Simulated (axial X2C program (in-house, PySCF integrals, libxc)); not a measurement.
**BiCo: relativistic diatomic calculation**

- system: BiCo, single determinant with Ω = 4.
- method: PBEsol, two-component X2C with atomic mean-field Coulomb and Gaunt terms, Bi dyall-cv3z, Co dyall-cv3z (cores contracted) (axial X2C program (in-house, PySCF integrals, libxc))

Results in brief:

```
   quantity                                                                 value
    outcome                                                             converged
   hardware  1 thread of Arm Neoverse V1, 24 GiB of memory available, shared host
  wall time                                                                 5.9 s
peak memory                                                              0.96 GiB
```

Notes:

To bear in mind: 5 of the 10 points asked for were kept; at every distance an empty level lies below a filled one, since the occupations are held fixed.

Input:
```
{"zs": [83, 27], "q": 0, "bas": ["dyall-cv3z", "dyall-cv3z"], "levels": ["PBE0", "HF", "PBEsol"], "cc": true, "r0": 2.62, "thr": -1.0, "nmax": 90, "npts": 10, "nst": 2, "ntry": 6}
```

The line is the task of a batch: nuclear charges, charge, bases, the levels to run, a first guess of the distance and further settings. This report covers PBEsol with spin-orbit coupling. The log is that of the reference distance 2.522 Å.

Launched within a batch (the task file carries these settings):
```bash
python <driver script> task.json out
```

Output:
```
two-component X2C + atomic mean field  PBEsol
basis functions 263  fitting functions 1456  grid points 5803
iter        total energy     max residual
   1     -22928.522091891     1.13e+00
   2     -22928.530098744     7.32e-01
   3     -22928.535968034     1.21e-01
   4     -22928.537100262     6.27e-03
   5     -22928.537877692     7.40e-02
   6     -22928.538186368     3.60e-02
   7     -22928.538358724     1.75e-02
   8     -22928.538472866     3.14e-02
   9     -22928.538540467     1.11e-02
  10     -22928.538550476     5.10e-03
  11     -22928.538558100     2.34e-03
  12     -22928.538559105     1.18e-04
  13     -22928.538559309     1.64e-04
  14     -22928.538559322     1.04e-05
  15     -22928.538559325     1.73e-05
converged
one-electron -32292.01337438  Coulomb 9370.87094635  exact exchange 0.00000000  xc functional -456.12748859  nuclear repulsion 470.21654626  atomic mean-field constant -21.48518897
```

The points of the curve:

| R (Å) | E (hartree) | dipole (D; origin at the first atom, positive when the second is positive) | highest filled (eV) | lowest empty (eV) |
| --- | --- | --- | --- | --- |
| 2.371 | −22928.539158 | 1.99 | −3.97 | −4.31 |
| 2.446 | −22928.539745 | 1.97 | −3.98 | −4.28 |
| 2.522 | −22928.538559 | 1.93 | −3.98 | −4.25 |
| 2.610 | −22928.535608 | 1.87 | −3.98 | −4.21 |
| 2.699 | −22928.531534 | 1.80 | −3.99 | −4.17 |

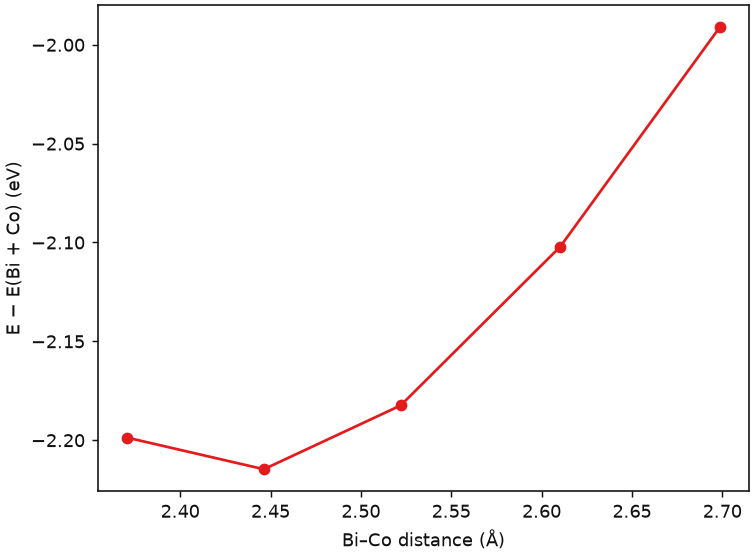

Fig. 1: Energy at 5 bond lengths, for one set of occupations held fixed; the line joins the points. The lowest point is at 2.45 Å; the points are too few or too rough near it for spectroscopic constants. The lowest point lies 2.21 eV below Bi + Co.

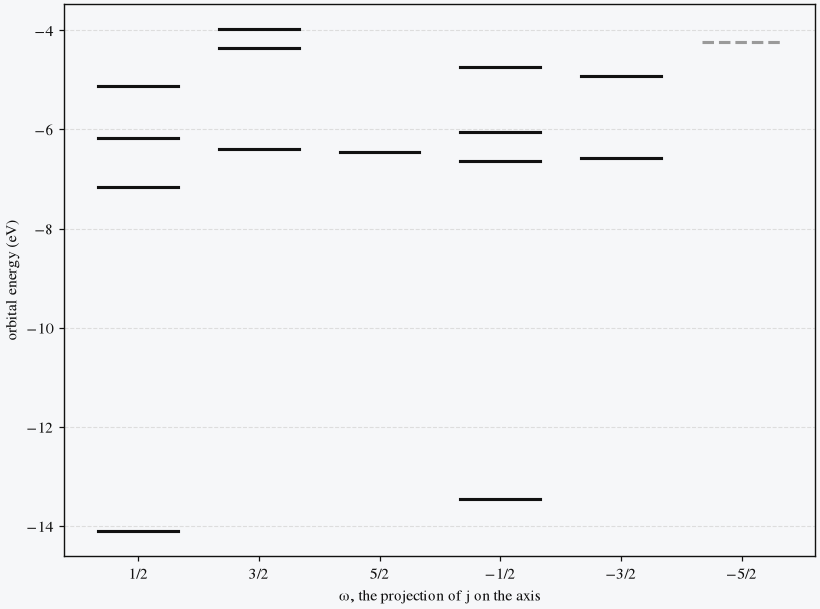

Fig. 2: Orbital energies near the frontier at 2.52 Å, filled (solid) and empty (dashed). The highest filled spinor (3/2; 79 % Bi p, 14 % Co p) lies at −3.98 eV, the lowest empty one (−5/2; 100 % Co d) at −4.25 eV.
